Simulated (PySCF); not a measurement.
**Atomic calculation for Ar⁺**

- system: Ar⁺, configuration 1s2 2s2 2p6 3s1 3p6, multiplicity 2.
- method: unrestricted TPSSh, aug-cc-pCVTZ-DK plus 1 even-tempered diffuse shell per l, spin-free X2C-1e, Gaussian nucleus (PySCF)

## Results in brief

| quantity | value |
| --- | --- |
| outcome | converged |
| total energy | −528.234102 hartree |
| ⟨S²⟩ | 0.752 |
| SCF iterations | 6 |
| hardware | 1 CPU thread, shared host |
| CPU time | 14 s (integrals apart) |

## Notes

The driver held the occupations shell by shell, and empty s levels lie below the filled 3p. This is not the ground configuration of the species. To bear in mind: unstable response matrix: no polarizability.

## The input
```python
from pyscf import gto, scf, dft, mp, cc
import basis_set_exchange as bse
mol = gto.M(atom="Ar 0 0 0", charge=1, spin=1, symmetry="D2h",
            basis=gto.basis.parse(bse.get_basis("aug-cc-pCVTZ-DK", elements=["Ar"], fmt="nwchem", augment_diffuse=1)),
            nucmod="G")
mf = dft.UKS(mol, xc="TPSSH").sfx2c1e()
mf.irrep_nelec = {'Ag': (3, 2), 'B1u': (2, 2), 'B2u': (2, 2), 'B3u': (2, 2)}
mf.kernel()
```

The script is an equivalent of what the driver set up; the driver started from orbitals of its own, so the log can be shorter than this script's would be, and it computed the properties (radii, ⟨L²⟩, response) afterwards. It held the occupations shell by shell, which the script's counts by irreducible representation don't always enforce.

## Log (extracts)
```
damping factor = 0
level_shift factor = 0
DIIS = <class 'pyscf.scf.diis.CDIIS'>
diis_start_cycle = 1
diis_space = 10
diis_damp = 0
SCF conv_tol = 1e-09
SCF conv_tol_grad = None
number electrons alpha = 9  beta = 8
XC functionals = TPSSH
    V. N. Staroverov, G. E. Scuseria, J. Tao, and J. P. Perdew.,  J. Chem. Phys. 119, 12129 (2003)
cycle= 1 E= -528.233767342809  delta_E= -0.00669  |g|= 0.0292  |ddm|= 0.228
cycle= 2 E= -528.234008205535  delta_E= -0.000241  |g|= 0.0198  |ddm|= 0.0537
cycle= 3 E= -528.234101499308  delta_E= -9.33e-05  |g|= 0.00137  |ddm|= 0.015
cycle= 4 E= -528.234102052707  delta_E= -5.53e-07  |g|= 0.000331  |ddm|= 0.00158
cycle= 5 E= -528.234102099504  delta_E= -4.68e-08  |g|= 9.16e-06  |ddm|= 0.000508
cycle= 6 E= -528.234102099538  delta_E= -3.43e-11  |g|= 2.73e-07  |ddm|= 1.59e-05
converged SCF energy = -528.234102099538  <S^2> = 0.75163961  2S+1 = 2.0016389
```

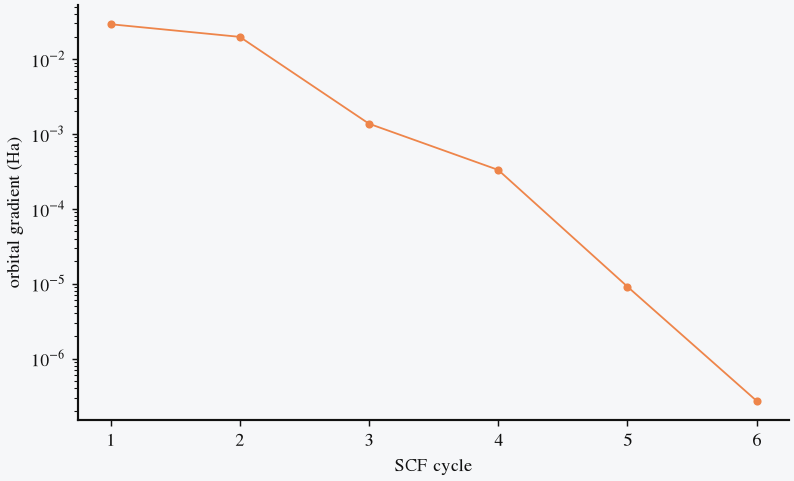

*Convergence: orbital gradient against the SCF cycle.*

The residual falls at every step. It goes from 0.029 to 2.7×10⁻⁷ in 6 steps.

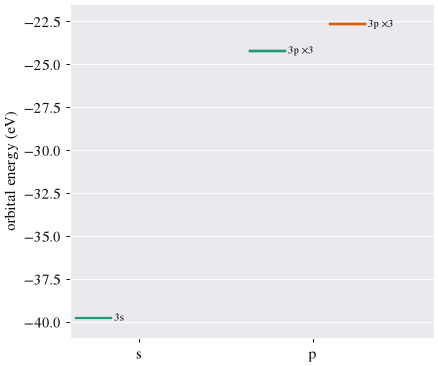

*Orbital energies of the mean field, from the top down to −39.8 eV, by angular momentum, α spin at the left of each column and β at the right; ×n counts the orbitals under one label. Empty levels that the record names by l alone aren't drawn.*

The highest filled orbital is 3p β at −22.7 eV, the lowest empty one s β at −36.5 eV.

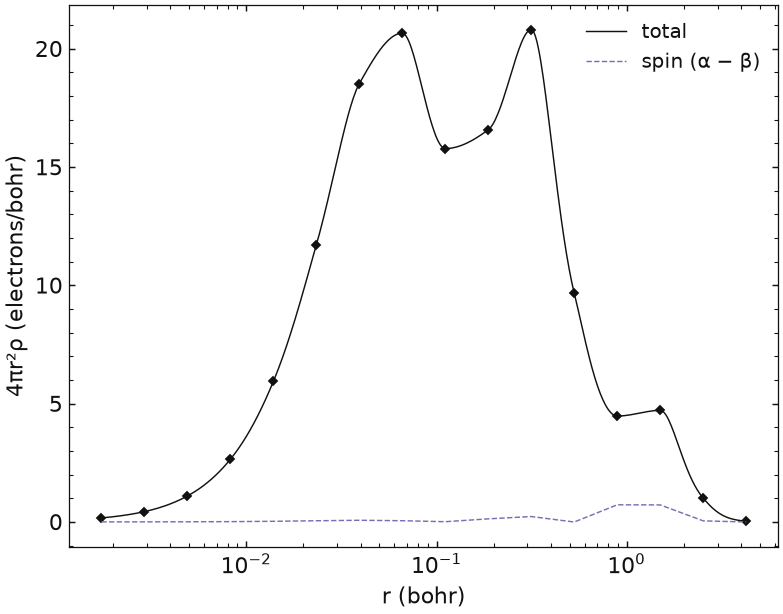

*Spherically averaged radial density 4πr²ρ of the mean field and its spin part; markers are the stored points, which are sparse, and the line is a monotone interpolation between them.*

The largest stored value is 20.8 electrons/bohr at r = 0.31 bohr. Root-mean-square radii of the shells: 1s 0.0992, 2p 0.419, 2s 0.450, 3s 1.46, 3p 1.68 bohr.
